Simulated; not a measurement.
# Bands of SnTe along high-symmetry lines

A single layer of SnTe with a square cell, 3.2 Å from its lowest to its highest nuclei, with a = 4.559 Å and b = 4.562 Å in the plane. The plot shows bands taken from a PBE calculation by the program (a plane-wave cutoff of 420 eV and 4 × 4 × 1 k-points). Dots are the computed points. Zero is the top of the valence band.

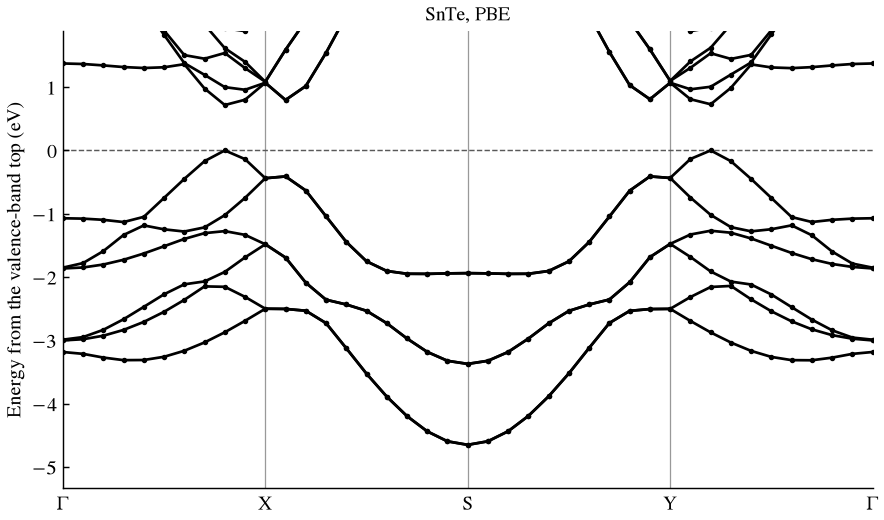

Both band edges lie between X and Γ (about 20 % of the way from X) on this path. The gap is 0.72 eV and direct on this path, to within 0.01 eV. Another minimum, between Y and Γ (about 20 % of the way from Y), lies only 12 meV higher. The top valence bands (6 of them) reach down to −4.7 eV. Spin–orbit coupling is left out.

Run time: 15 s on 1 × NVIDIA H100 80GB HBM3 (shared by up to 6 runs) with 3 threads of AMD EPYC 7R13 (Zen 3), shared host (SCF and bands, PBE, SnTe, 4 atoms, k-mesh 4×4×1, cutoff 420 eV).
